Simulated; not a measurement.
# Liquid Na2CO3 at 1140 K (114 atoms): from LDA to hybrid functionals, part 3 of 4

Wanted: a ladder of functionals for liquid Na2CO3 at 1140 K (114 atoms) at one geometry.

Kohn-Sham DFT, PBE, PAW (set soft_2), plane waves.

The cell: 19 C, 57 O and 38 Na. The network of bonds at the start is that of the classical potential that made the cell. Sampling is at Γ alone, for a cell whose shortest periodic width is 12 Å.

So far. Step 4 (Functional r2SCAN (500 eV)): Forces differ from the reference by 227 meV/Å r.m.s., 9.5 % of their size; the pressure by -2.6 GPa and the gap by +0.44 eV. It took 6.7 s and 11 cycles; the reference's time can't be set against it, since the two runs asked for unlike analyses. Step 5 (Functional LDA): Forces differ from the reference by 322 meV/Å r.m.s., 14 % of their size; the pressure by -4.7 GPa and the gap by -0.17 eV.

### 6. Functional PBE0

PBE0 mixes in a quarter of exact exchange at all ranges.

This step: Kohn-Sham DFT, PBE0, PAW (set soft_2), plane waves.

input.yaml reads:

```yaml
crystal:
  lattice:
    - [11.92881, 0.0, 0.0]
    - [0.0, 11.92881, 0.0]
    - [0.0, 0.0, 11.92881]
  atoms:
    [... the 114 atom lines of step 2 ...]
kpoints:
  mp_grid: { grid: [1, 1, 1] }
hamiltonian:
  xc: pbe0
scf:
  occupations: { method: fermi_dirac, width: 0.025 }
output:
  forces: true
  stress: true
  populations: true
  dos:
    method: { smearing: { sigma: 0.08 } }
    de: 0.1
    projected: { site_lists: { C: [C], Na: [Na], O: [O] } }
  eigenvalues: true
```

The run is started by

```sh
> dft run input.yaml --threads 6 --pin off --max-ram 102400MiB --backend cuda --events-out ev --progress --plain --runs-dir out
```

Numbers of over 12 decimals in the logs are rounded to 6 here.

Output:

```text
[...]
GPU FFT provider: cuFFT
GPU libraries: cuBLAS 13.8.2, cuFFT 12.4.0, cuSOLVER 12.3.4
Crystal: 114 atoms, lattice volume = 1697.428 Å³
Basis set: ecut = 420 eV, 33131 PW (Γ), exchange–correlation on 160×160×160 points (8 copies of the dense FFT grid, shifted against one another)
Bands: 494, of which v1, the nominal top of the filled ones, is band 380 counted from 1 (379 counted from 0)
Symmetry: 1 space group operations
[...]
k-points: 1
[...]
GPU buffer pool allocated for 512000 grid points (all kernels)
[...]
SCF iter   1: F=—  HF=-93619.551032 eV  |F-HF|=—  |Δ(HF+E_count)|=         —  Δρ=2.87e-3  dr2=2.81e-1  ethr=1.77e-3  ⟨swp⟩=17.0  Hψ=2329  notcnv=0
[...]
SCF iter   5: F=—  HF=-93619.557163 eV  |F-HF|=—  |Δ(HF+E_count)|=   1.89e-3  Δρ=1.53e-4  dr2=2.85e-4  ethr=3.69e-8  ⟨swp⟩=4.0  Hψ=2077  notcnv=0  defer=3
SCF iter   6: F=-93619.557630 eV  HF=-93619.557584 eV  |F-HF|=4.61e-5  |Δ(HF+E_count)|=   4.21e-4  Δρ=6.49e-5  dr2=5.32e-5  ethr=3.69e-8  ⟨swp⟩=6.0  Hψ=1071  notcnv=0  defer=3
SCF 1 stopped early in 6 iterations: F = -93619.557630 eV  dr2 = 5.32e-5
[...]
GPU FFT provider: cuFFT
GPU libraries: cuBLAS 13.8.2, cuFFT 12.4.0, cuSOLVER 12.3.4
[...]
GPU buffer pool allocated for 512000 grid points (all kernels)
[...]
Exchange kernel: α = 0.2500, full range, Wigner–Seitz truncation, v(0) = 4876.8244 eV·Å³, q-mesh 1×1×1, nearest image of the exchange supercell L = 11.93 Å, pair-density grid 60×60×60, without the augmentation charges, whose exchange is taken in its separable form (sized by the pseudopotential files, [...]
Frozen-core exchange: fock
SCF iter   1: F=—  HF=-93625.088320 eV  |F-HF|=—  |Δ(HF+E_count)|=         —  Δρ=8.70e-3  dr2=1.03e0  ethr=7.00e-8  ⟨swp⟩=20.0  Hψ=3023  notcnv=2
[...]
SCF iter   6: F=—  HF=-93625.001938 eV  |F-HF|=—  |Δ(HF+E_count)|=   1.12e-3  Δρ=2.46e-4  dr2=1.37e-3  ethr=7.00e-8  ⟨swp⟩=5.0  Hψ=1330  notcnv=0
SCF iter   7: F=-93625.001649 eV  HF=-93625.001660 eV  |F-HF|=1.11e-5  |Δ(HF+E_count)|=   2.78e-4  Δρ=4.31e-5  dr2=4.59e-5  ethr=7.00e-8  ⟨swp⟩=4.0  Hψ=1025  notcnv=0
SCF 2 stopped early in 7 iterations: F = -93625.001649 eV  dr2 = 4.59e-5
[...]
hybrid outer 1: dexx = +3.348e-1 eV, tail = 3.16e-4 eV
GPU FFT provider: cuFFT
GPU libraries: cuBLAS 13.8.2, cuFFT 12.4.0, cuSOLVER 12.3.4
GPU buffer pool allocated for 512000 grid points (all kernels)
[...]
Frozen-core exchange: fock
SCF iter   1: F=—  HF=-93624.998758 eV  |F-HF|=—  |Δ(HF+E_count)|=         —  Δρ=6.15e-5  dr2=3.93e-5  ethr=2.08e-7  ⟨swp⟩=18.0  Hψ=1373  notcnv=0
[...]
SCF iter   5: F=—  HF=-93624.998758 eV  |F-HF|=—  |Δ(HF+E_count)|=   3.10e-7  Δρ=2.37e-6  dr2=5.09e-8  ethr=6.15e-12 (applied; sched 4.45e-12)  ⟨swp⟩=9.0  Hψ=1363  notcnv=0  defer=8
SCF iter   6: F=-93624.998758 eV  HF=-93624.998758 eV  |F-HF|=2.42e-9  |Δ(HF+E_count)|=   1.42e-8  Δρ=4.79e-7  dr2=5.38e-9  ethr=6.21e-12 (applied; sched 4.45e-12)  ⟨swp⟩=6.0  Hψ=1013  notcnv=0  defer=6
SCF 3 converged in 6 iterations: F = -93624.998758 eV  dr2 = 5.38e-9
[...]
Free energy (F): -93624.998758 eV
Frozen-core exchange: fock
[...]
Internal energy: -93624.998758 eV  (E = F + TS)
E sigma→0 (E₀):  -93624.998758 eV
Fermi energy:    3.666007 eV
[...]
Σ components = -93624.998758   (vs F -93624.998758, Δ=0.00e0)
--- Forces (eV/Å), atoms counted from 1 ---
  atom   1  C      2.58047756    -0.53174421     1.80436835
  atom   2  O     -0.84373111     0.05393469     0.23867363
  atom   3  O     -0.30963926     0.80701599     0.08957309
  atom   4  O     -1.28447645    -0.97707032    -2.14907507
[...]
atom 114  Na     0.57049571     0.04812675    -0.21286296
  max |Σ_I F_I| component: 1.62e-4 eV/Å
--- Stress (GPa, compression-positive) ---
        0.646593      -1.328882       0.524033
       -1.328879       1.610626       0.357349
        0.524031       0.357352       5.254563
  P = ⅓ Tr σ = 2.5039 GPa (25.039 kbar)
--- Band table (eV) ---
[...]
--- Löwdin populations: 114 sites ---
  site symbol       q [e]
     0      C      3.3082
     1      O      6.6888
     2      O      6.6826
[...]
113     Na      8.1537
  spilling = 0.006952 (of n_electrons = 760.000000)
```

Run time: 45 s. Hardware: 1 × NVIDIA H100 80GB HBM3 with 6 threads of AMD EPYC 7R13 (Zen 3), shared host; peak memory 4.8 GiB; 2.9 min of CPU time.

That memory is the host's; the program planned up to 5.7 GiB on the GPU.

Forces differ from the reference by 430 meV/Å r.m.s., 18 % of their size; the pressure by -3.0 GPa and the gap by +2.3 eV. It took 45 s and 19 cycles; the reference's time can't be set against it, since the two runs asked for unlike analyses.

### 7. Functional PBEsol

PBEsol restores the gradient expansion of exchange for slowly varying densities and usually gives shorter bonds in solids than PBE.

This step: Kohn-Sham DFT, PBEsol, PAW (set soft_2), plane waves.

Changes to input.yaml since step 6:

```diff
@@ -10,3 +10,3 @@
 hamiltonian:
-  xc: pbe0
+  xc: pbesol
 scf:
```

Output:

```text
[...]
GPU FFT provider: cuFFT
GPU libraries: cuBLAS 13.8.2, cuFFT 12.4.0, cuSOLVER 12.3.4
Crystal: 114 atoms, lattice volume = 1697.428 Å³
Basis set: ecut = 420 eV, 33131 PW (Γ), exchange–correlation on 160×160×160 points (8 copies of the dense FFT grid, shifted against one another)
Bands: 494, of which v1, the nominal top of the filled ones, is band 380 counted from 1 (379 counted from 0)
Symmetry: 1 space group operations
[...]
k-points: 1
[...]
GPU buffer pool allocated for 512000 grid points (all kernels)
[...]
SCF iter   1: F=—  HF=-92761.621918 eV  |F-HF|=—  |Δ(HF+E_count)|=         —  Δρ=7.44e-3  dr2=7.65e-1  ethr=1.77e-3  ⟨swp⟩=6.0  Hψ=2022  notcnv=0  defer=16
[...]
SCF iter  10: F=—  HF=-92761.449631 eV  |F-HF|=—  |Δ(HF+E_count)|=   1.37e-6  Δρ=4.45e-6  dr2=3.32e-7  ethr=2.23e-10  ⟨swp⟩=2.0  Hψ=717  notcnv=0  defer=104
SCF iter  11: F=-92761.449631 eV  HF=-92761.449631 eV  |F-HF|=4.20e-8  |Δ(HF+E_count)|=   3.40e-7  Δρ=1.45e-6  dr2=3.95e-8  ethr=1.32e-11  ⟨swp⟩=12.0  Hψ=2631  notcnv=0
SCF 1 converged in 11 iterations: F = -92761.449631 eV  dr2 = 3.95e-8
[...]
SCF converged after 11 iterations
Free energy (F): -92761.449631 eV
[...]
Internal energy: -92761.449631 eV  (E = F + TS)
E sigma→0 (E₀):  -92761.449631 eV
Fermi energy:    4.054602 eV
[...]
Σ components = -92761.449631   (vs F -92761.449631, Δ=0.00e0)
--- Forces (eV/Å), atoms counted from 1 ---
  atom   1  C      2.34739608    -0.45429345     1.84926142
  atom   2  O     -0.73286346    -0.42997221     0.77410166
  atom   3  O      0.12792170     1.41857890     0.12059304
  atom   4  O     -1.58666453    -1.12731712    -2.77639372
[...]
atom 114  Na     0.54253204     0.04624977    -0.20213898
  max |Σ_I F_I| component: 1.08e-4 eV/Å
--- Stress (GPa, compression-positive) ---
        2.002310      -1.393274       0.381899
       -1.393273       2.919921       0.374888
        0.381898       0.374889       6.744711
  P = ⅓ Tr σ = 3.8890 GPa (38.890 kbar)
--- Band table (eV) ---
[...]
--- Löwdin populations: 114 sites ---
  site symbol       q [e]
     0      C      3.3766
     1      O      6.6495
     2      O      6.6447
[...]
113     Na      8.1745
  spilling = 0.007018 (of n_electrons = 760.000000)
```

Elapsed: 4.1 s, on 1 × NVIDIA H100 80GB HBM3 with 6 threads; peak memory 1.2 GiB; 4.8 s of CPU time.

That memory is the host's; the program planned up to 4.9 GiB on the GPU.

Forces differ from the reference by 119 meV/Å r.m.s., 5.0 % of their size; the pressure by -1.7 GPa.

### 8. Functional B3LYP

B3LYP mixes in a fifth of exact exchange at all ranges, with LYP correlation.

This step: Kohn-Sham DFT, B3LYP, PAW (set soft_2), plane waves.

Changes to input.yaml since step 7:

```diff
@@ -10,3 +10,3 @@
 hamiltonian:
-  xc: pbesol
+  xc: b3lyp
 scf:
```

Output:

```text
[...]
GPU FFT provider: cuFFT
GPU libraries: cuBLAS 13.8.2, cuFFT 12.4.0, cuSOLVER 12.3.4
Crystal: 114 atoms, lattice volume = 1697.428 Å³
Basis set: ecut = 420 eV, 33131 PW (Γ), exchange–correlation on 160×160×160 points (8 copies of the dense FFT grid, shifted against one another)
Bands: 494, of which v1, the nominal top of the filled ones, is band 380 counted from 1 (379 counted from 0)
Symmetry: 1 space group operations
[...]
k-points: 1
[...]
GPU buffer pool allocated for 512000 grid points (all kernels)
[...]
SCF iter   1: F=—  HF=-93864.810425 eV  |F-HF|=—  |Δ(HF+E_count)|=         —  Δρ=1.04e-2  dr2=1.28e0  ethr=1.77e-3  ⟨swp⟩=19.0  Hψ=2314  notcnv=0
[...]
SCF iter   6: F=—  HF=-93864.448565 eV  |F-HF|=—  |Δ(HF+E_count)|=   2.04e-4  Δρ=1.02e-4  dr2=1.37e-4  ethr=4.68e-8  ⟨swp⟩=4.0  Hψ=1115  notcnv=0
SCF iter   7: F=-93864.448579 eV  HF=-93864.448575 eV  |F-HF|=3.96e-6  |Δ(HF+E_count)|=   9.82e-6  Δρ=3.38e-5  dr2=1.38e-5  ethr=1.80e-8  ⟨swp⟩=4.0  Hψ=1012  notcnv=0
SCF 1 stopped early in 7 iterations: F = -93864.448579 eV  dr2 = 1.38e-5
[...]
GPU FFT provider: cuFFT
GPU libraries: cuBLAS 13.8.2, cuFFT 12.4.0, cuSOLVER 12.3.4
[...]
GPU buffer pool allocated for 512000 grid points (all kernels)
[...]
Frozen-core exchange: fock
SCF iter   1: F=—  HF=-93890.963590 eV  |F-HF|=—  |Δ(HF+E_count)|=         —  Δρ=7.12e-3  dr2=7.04e-1  ethr=1.81e-8  ⟨swp⟩=20.0  Hψ=3191  notcnv=4
[...]
SCF iter   6: F=—  HF=-93890.859594 eV  |F-HF|=—  |Δ(HF+E_count)|=   3.15e-3  Δρ=2.54e-4  dr2=1.03e-3  ethr=1.81e-8  ⟨swp⟩=9.0  Hψ=1385  notcnv=0
SCF iter   7: F=-93890.859293 eV  HF=-93890.859305 eV  |F-HF|=1.17e-5  |Δ(HF+E_count)|=   2.89e-4  Δρ=4.31e-5  dr2=2.43e-5  ethr=1.81e-8  ⟨swp⟩=4.0  Hψ=1303  notcnv=0
SCF 2 stopped early in 7 iterations: F = -93890.859293 eV  dr2 = 2.43e-5
[...]
hybrid outer 1: dexx = +1.651e-1 eV, tail = 1.42e-4 eV
GPU FFT provider: cuFFT
GPU libraries: cuBLAS 13.8.2, cuFFT 12.4.0, cuSOLVER 12.3.4
GPU buffer pool allocated for 512000 grid points (all kernels)
[...]
Frozen-core exchange: fock
SCF iter   1: F=—  HF=-93890.858003 eV  |F-HF|=—  |Δ(HF+E_count)|=         —  Δρ=4.76e-5  dr2=2.27e-5  ethr=9.34e-8  ⟨swp⟩=18.0  Hψ=1378  notcnv=0
[...]
SCF iter   5: F=—  HF=-93890.857999 eV  |F-HF|=—  |Δ(HF+E_count)|=   2.10e-8  Δρ=1.19e-6  dr2=1.32e-8  ethr=1.22e-11  ⟨swp⟩=6.0  Hψ=1048  notcnv=0  defer=2
SCF iter   6: F=-93890.857999 eV  HF=-93890.857999 eV  |F-HF|=8.00e-10  |Δ(HF+E_count)|=  1.75e-10  Δρ=4.20e-7  dr2=6.96e-9  ethr=5.99e-12 (applied; sched 1.00e-12)  ⟨swp⟩=3.0  Hψ=878  notcnv=0
SCF 3 converged in 6 iterations: F = -93890.857999 eV  dr2 = 6.96e-9
[...]
Free energy (F): -93890.857999 eV
Frozen-core exchange: fock
[...]
Internal energy: -93890.857999 eV  (E = F + TS)
E sigma→0 (E₀):  -93890.857999 eV
Fermi energy:    3.722875 eV
[...]
Σ components = -93890.857999   (vs F -93890.857999, Δ=2.91e-11)
--- Forces (eV/Å), atoms counted from 1 ---
  atom   1  C      2.47837915    -0.48862535     1.78131689
  atom   2  O     -0.82448299    -0.14045058     0.46070008
  atom   3  O     -0.15298512     1.03895768     0.11519201
  atom   4  O     -1.37255767    -1.04897284    -2.34095902
[...]
atom 114  Na     0.55517116     0.04819030    -0.22483642
  max |Σ_I F_I| component: 6.55e-4 eV/Å
--- Stress (GPa, compression-positive) ---
        1.522140      -1.371315       0.497817
       -1.371317       2.517191       0.372349
        0.497819       0.372347       6.271523
  P = ⅓ Tr σ = 3.4370 GPa (34.370 kbar)
--- Band table (eV) ---
[...]
--- Löwdin populations: 114 sites ---
  site symbol       q [e]
     0      C      3.3028
     1      O      6.6864
     2      O      6.6802
[...]
113     Na      8.1604
  spilling = 0.006951 (of n_electrons = 760.000000)
```

Wall time 50 s (1 × NVIDIA H100 80GB HBM3 with 6 threads); peak memory 4.8 GiB; 3.1 min of CPU time.

That memory is the host's; the program planned up to 5.7 GiB on the GPU.

Forces differ from the reference by 324 meV/Å r.m.s., 14 % of their size; the pressure by -2.1 GPa and the gap by +1.8 eV. It took 50 s and 20 cycles; the reference's time can't be set against it, since the two runs asked for unlike analyses.

### 9. What each setting buys

Differences are against the plane-wave reference (Kohn-Sham DFT, PBE, PAW (set soft_2), plane waves), whose r.m.s. force component is 2.38 eV/Å. Times are for 1 × NVIDIA H100 80GB HBM3 with 6 threads of AMD EPYC 7R13 (Zen 3), shared host. The reference's time includes grids, which some other runs skip.

```csv
run,"Δ force, r.m.s. (meV/Å)",share of r.m.s. force (%),Δ pressure (GPa),Δ gap (eV),cycles,time,host memory (GiB),planned on the GPU (GiB)
reference,-,-,-,-,10,4.2 s,1.2,4.9
functional HSE06,428,18.0,-3.01,1.54,19,51 s,4.8,5.7
functional r2SCAN (500 eV),227,9.52,-2.63,0.441,11,6.7 s,1.5,5.7
functional LDA,322,13.5,-4.75,-0.172,11,4.3 s,1.1,4.9
functional PBE0,430,18.1,-3.04,2.31,19,45 s,4.8,5.7
functional PBEsol,119,4.98,-1.66,0.0039,11,4.1 s,1.2,4.9
functional B3LYP,324,13.6,-2.11,1.83,20,50 s,4.8,5.7
```

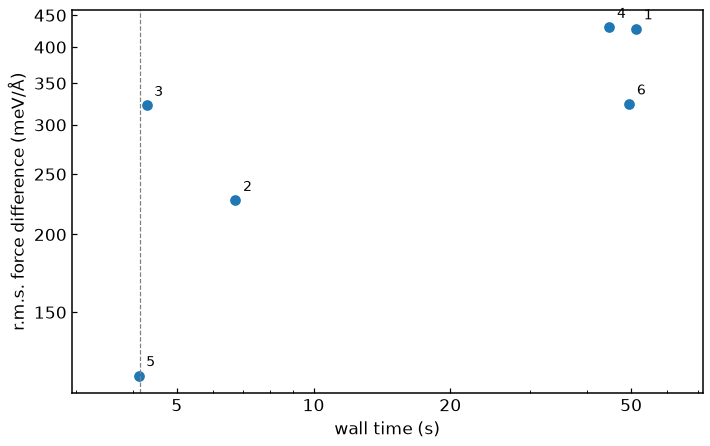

Force difference from the reference against wall time; the dashed line marks the reference's time. Points: 1 functional HSE06; 2 functional r2SCAN (500 eV); 3 functional LDA; 4 functional PBE0; 5 functional PBEsol; 6 functional B3LYP.

### 10. The reference in detail

With the settings judged, the reference run is read for its physics.

Neighbours are counted within 3.09 Å (O-Na), 1.73 Å (O-C).

Length of the force by element and coordination:

```csv
element,coordination,atoms,mean length of the force (eV/Å),spread,least,most
C,all,19,4.70,1.89,1.28,9.20
Na,all,38,0.722,0.269,0.289,1.47
Na,4,7,0.670,0.329,0.355,1.43
Na,5,14,0.819,0.269,0.380,1.47
Na,6,11,0.665,0.240,0.289,1.08
Na,7,6,0.660,0.149,0.351,0.822
O,all,57,4.26,2.65,0.809,11.8
O,4,27,4.02,2.06,1.27,9.01
O,5,25,4.79,3.22,0.809,11.8
O,6,5,2.86,1.15,1.37,4.84
```

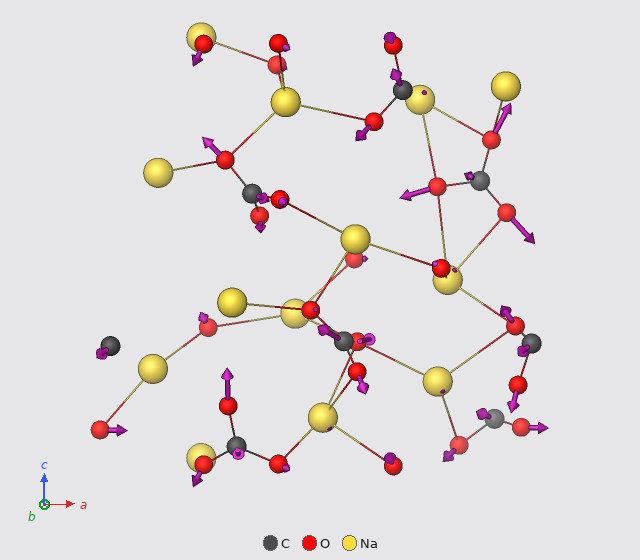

Forces as arrows; the longest in the cell is 11.8 eV/Å. Drawn is a slice 4 Å thick, seen along the normal of the ac plane. Bonds to atoms that aren't drawn are left out.

Löwdin charges by element and coordination (they lack the spilled electrons, 0.046 e an atom on average):

```csv
element,coordination,atoms,mean charge (e),spread,least,most
C,all,19,0.640,0.0253,0.588,0.689
Na,all,38,0.788,0.0157,0.751,0.826
Na,4,7,0.797,0.0134,0.778,0.826
Na,5,14,0.787,0.0139,0.765,0.811
Na,6,11,0.785,0.0151,0.751,0.804
Na,7,6,0.786,0.0194,0.758,0.809
O,all,57,-0.647,0.0359,-0.736,-0.544
O,4,27,-0.638,0.0358,-0.704,-0.544
O,5,25,-0.659,0.0342,-0.736,-0.583
O,6,5,-0.636,0.0265,-0.677,-0.594
```

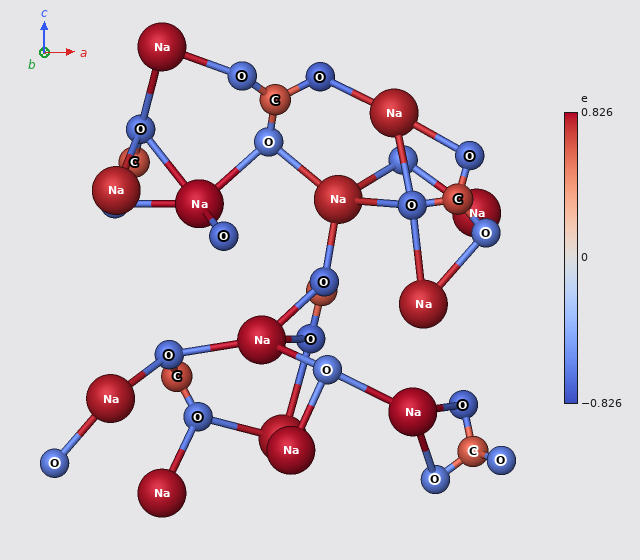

Atoms coloured by Löwdin charge. Drawn is a slice 4 Å thick, seen along the normal of the ac plane.

States in the cell by windows of 1 eV, zero at the Fermi level; the larger projections on atomic orbitals stand beside the total:

```csv
from (eV),to (eV),total,O p,Na s,C p,O s
-14,-11,0.0,0.0,0.0,0.0,0.0
-11,-10,4.0,2.2,0.2,0.0,1.1
-10,-9,23.5,13.2,1.0,0.4,6.5
-9,-8,53.2,32.0,1.0,12.0,6.6
-8,-7,65.3,42.3,0.8,12.6,8.4
-7,-6,6.0,4.0,0.1,0.9,0.9
-6,-5,2.0,1.9,0.1,0.0,0.0
-5,-4,43.5,41.1,1.5,0.1,0.1
-4,-3,83.9,80.7,1.4,0.2,0.2
-3,-2,31.3,30.3,0.3,0.1,0.1
-2,-1,27.4,26.9,0.1,0.0,0.0
-1,0,2.0,1.9,0.0,0.0,0.0
0,1,2.0,0.1,1.4,0.1,0.3
1,2,12.8,2.3,6.5,1.9,0.8
2,3,17.8,3.2,8.6,2.8,0.8
3,4,29.4,6.2,11.5,6.3,1.0
4,5,33.0,5.7,12.4,5.4,0.8
```

The curve was stored every 0.100 eV, coarse against its broadening of 0.08 eV, so these counts are rough.

Between -26 and -14 eV lie 340 more states.

The stored curve holds about 682 of the 760 electrons; the rest, give or take the few that broadening carries across the Fermi level, lie in deeper levels below its range.

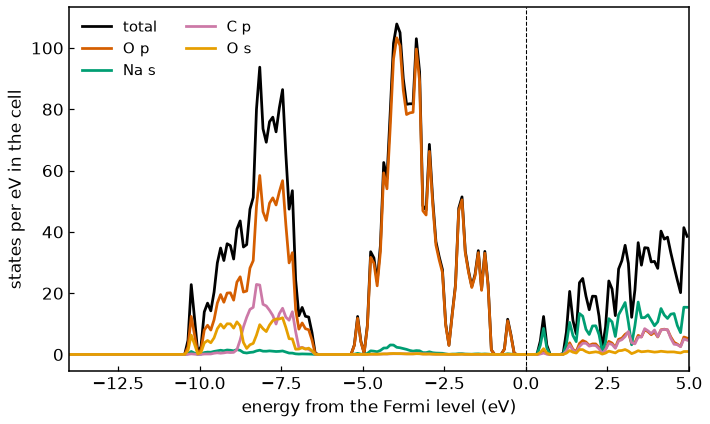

Total and projected density of states, with the broadening of the input.

The levels nearest the highest filled one (over half full), pooled over k-points and spins:

```csv
level less the highest filled one (eV),occupation
-0.918,2
-0.850,2
-0.705,2
-0.693,2
-0.673,2
0,2
1.07,0
1.85,0
1.92,0
2.16,0
2.22,0
2.30,0
```

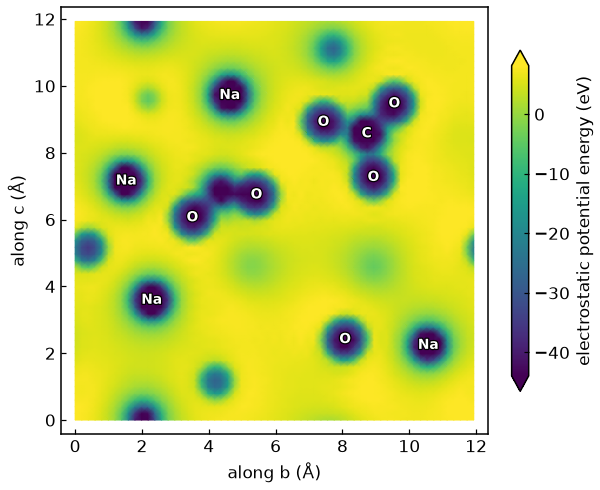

Electrostatic potential energy in the bc plane at fractional x = 0.587, with atoms of O and C and Na within 0.2 Å of it. With pseudopotentials it is smooth inside the atoms' cores, unlike the true potential. The map starts off the cell's origin, so that atoms lie inside it.

(Part 3 of 4 ends here.)

[Logs are printed without paths, hosts, clocks, repeated set-up lines and the standing remarks that a program may print on its own settings, such as how far it seeks lower states.]

[Hosts, paths, dates, database ids (printed as entryN), source tags and the programs' standing remarks are cut or masked in the printed files.]
